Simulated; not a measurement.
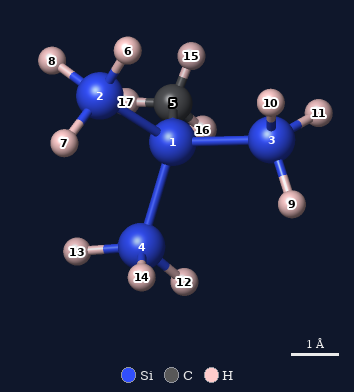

Starting structure of CH12Si4. The picture is a ball-and-stick view, seen at a tilt.



All numbers below come from RKS PBE0-D4/def2-TZVP.

Input
```yaml
crystal:
  periodic: [false, false, false]
  atoms:
    - {symbol: Si, position_ang: [-0.574036, -0.554580, -0.427688]}
    - {symbol: Si, position_ang: [-0.571391, -0.071747, 1.865461]}
    - {symbol: Si, position_ang: [1.197115, -2.013421, -0.902442]}
    - {symbol: Si, position_ang: [-2.588303, -1.677080, -0.827615]}
    - {symbol: C, position_ang: [-0.495588, 1.019279, -1.465879]}
    - {symbol: H, position_ang: [0.759091, -0.229654, 2.510909]}
    - {symbol: H, position_ang: [-1.549338, -0.909368, 2.613596]}
    - {symbol: H, position_ang: [-0.993606, 1.351780, 2.085215]}
    - {symbol: H, position_ang: [0.670951, -3.354490, -1.291210]}
    - {symbol: H, position_ang: [2.074531, -2.215432, 0.282122]}
    - {symbol: H, position_ang: [2.008904, -1.497547, -2.035872]}
    - {symbol: H, position_ang: [-2.721537, -2.050301, -2.264470]}
    - {symbol: H, position_ang: [-3.763406, -0.832918, -0.466355]}
    - {symbol: H, position_ang: [-2.649494, -2.923140, -0.014708]}
    - {symbol: H, position_ang: [0.478578, 1.493967, -1.344127]}
    - {symbol: H, position_ang: [-0.629202, 0.777613, -2.522725]}
    - {symbol: H, position_ang: [-1.282711, 1.718321, -1.174293]}
basis:
  gaussian: {orbitals: def2-TZVP}
hamiltonian: {xc: pbe0, dispersion: d4}
relax: {f_tol: 0.005, max_steps: 200}
```

Command:
```bash
dft run in.yaml --threads 4 --pin off --events-out ev --progress --plain --max-ram 66560MiB --backend cuda --devices 0, --max-vram 37GiB
```

> What does the optimiser find from here?

After 22 accepted moves (23 points after the start) the energy has fallen by 1.94 kcal/mol. The largest force component goes from 0.36 to 0.0036 eV/Å. The line search rejected the trial step at point 13 of the run, counted from 0. The forces were under the threshold at step 17 (counted from 0), but the run went on from there. H11 moves most after the best rigid fit: 1.29 Å. Largest moves by element: H 1.29 Å, Si 0.20 Å, C 0.18 Å. Near-neighbour distances that change, for instance: Si2–H8 1.501 → 1.490 Å, Si1–Si2 2.343 → 2.339 Å. Among the angles between lasting bonds that change: Si1–Si2–H6 113.8° → 110.8°, H7–Si2–H8 106.0° → 108.5°, Si2–Si1–Si4 105.5° → 107.8°. Among other motions, groups turn about Si1–Si3 by about 55°, Si1–Si2 by about 40°. The run took about 40 s of wall time on a shared GPU.

History of the run:

| step | E − E(0), kcal/mol | largest force component, eV/Å | note |
| --- | --- | --- | --- |
| 0 | 0.00 | 0.3554 |  |
| 1 | -0.25 | 0.1121 |  |
| 2 | -0.47 | 0.1791 |  |
| 3 | -0.79 | 0.0618 |  |
| 4 | -0.83 | 0.2646 |  |
| 5 | -0.99 | 0.0980 |  |
| 6 | -1.16 | 0.0146 |  |
| 7 | -1.24 | 0.2180 |  |
| 8 | -1.35 | 0.1366 |  |
| 9 | -1.60 | 0.0113 |  |
| 10 | -1.65 | 0.2165 |  |
| 11 | -1.75 | 0.0822 |  |
| 12 | -1.83 | 0.0083 |  |
| 13 | -1.81 | 0.2293 | rejected |
| 14 | -1.87 | 0.0464 |  |
| 15 | -1.89 | 0.0709 |  |
| 16 | -1.91 | 0.0560 |  |
| 17 | -1.93 | 0.0025 |  |
| 18 | -1.93 | 0.0069 |  |
| 19 | -1.93 | 0.0139 |  |
| 20 | -1.94 | 0.0057 |  |
| 21 | -1.94 | 0.0006 |  |
| 22 | -1.94 | 0.0034 |  |
| 23 | -1.94 | 0.0036 |  |

Final geometry:

```xyz
17

Si   -0.6010   -0.5504   -0.4087
Si   -0.6164   -0.1562    1.8966
Si    1.1085   -2.0807   -0.8630
Si   -2.6348   -1.5562   -0.9766
C    -0.3462    1.0558   -1.3701
H     0.6710    0.4492    2.3385
H    -0.8129   -1.4345    2.6327
H    -1.7179    0.7756    2.2676
H     0.8903   -3.3347   -0.0926
H     2.4355   -1.5200   -0.4848
H     1.1450   -2.4187   -2.3131
H    -2.6762   -1.8825   -2.4295
H    -3.7771   -0.6496   -0.6726
H    -2.8155   -2.8162   -0.2057
H     0.6049    1.5196   -1.0997
H    -0.3398    0.8647   -2.4453
H    -1.1469    1.7661   -1.1536
```

The end point in the same view:

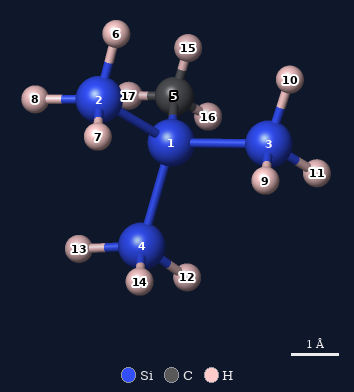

Hardware used: one NVIDIA H100 GPU, with 4 threads of AMD EPYC 7R13. The host and GPU were shared with other jobs. The program was a development build.
